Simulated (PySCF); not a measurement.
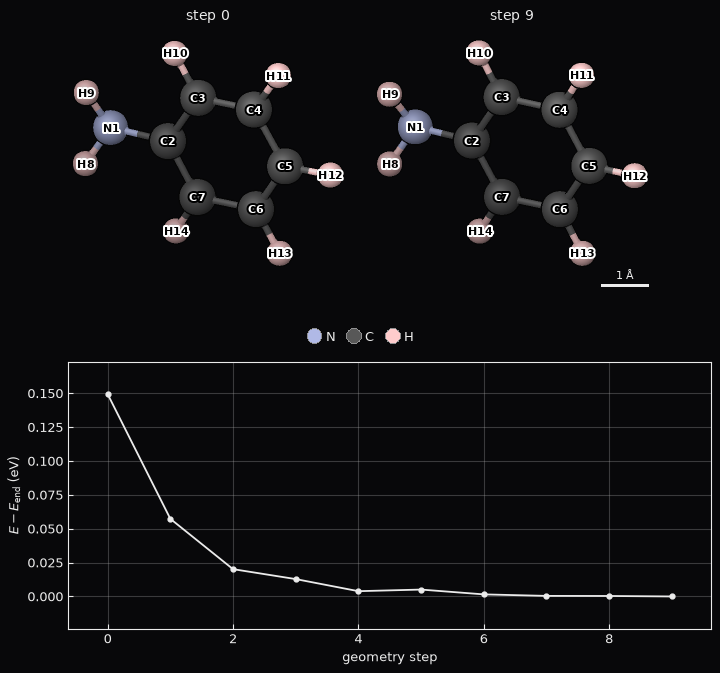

First and last geometry of a relaxation of C6H7N, with the history of the run. A ball-and-stick model, seen at a tilt.

The start comes from GFN2-xTB. Its atoms were then displaced at random by about 0.01 Å.

These are results of PBE0-D3(BJ)/def2-TZVP geometry optimisation, gas phase (PySCF 2.14.0, density-fitted response routines), not measurements. 

Q: Read the history and describe the run.

A: It converged. After 9 geometry steps the energy has fallen by 0.149 eV. The largest move after the best rigid fit is that of H9, 0.043 Å. By element the largest moves are H 0.043 Å, C 0.034 Å, N 0.022 Å. Near-neighbour distances that change, for instance: C3–C4 1.328 → 1.384 Å, C4–C5 1.414 → 1.387 Å, N1–C2 1.410 → 1.386 Å, C7–H14 1.063 → 1.085 Å. Bond angles that change, for instance: H8–N1–H9 115.5° → 112.5°, C5–C4–H11 117.1° → 120.0°, C3–C4–H11 121.8° → 119.2°.

| step | E − E(0), eV |
| --- | --- |
| 0 | 0.0000 |
| 1 | -0.0921 |
| 2 | -0.1292 |
| 3 | -0.1366 |
| 4 | -0.1455 |
| 5 | -0.1443 |
| 6 | -0.1479 |
| 7 | -0.1490 |
| 8 | -0.1491 |
| 9 | -0.1494 |

Timing: the PBE0-D3(BJ)/def2-TZVP geometry optimisation behind this (14 atoms in its input) took 12 min of wall time on 2 threads of Intel Xeon at 2.5 GHz, with a peak memory of 1.5 GiB. The host was shared, so the time is rough.
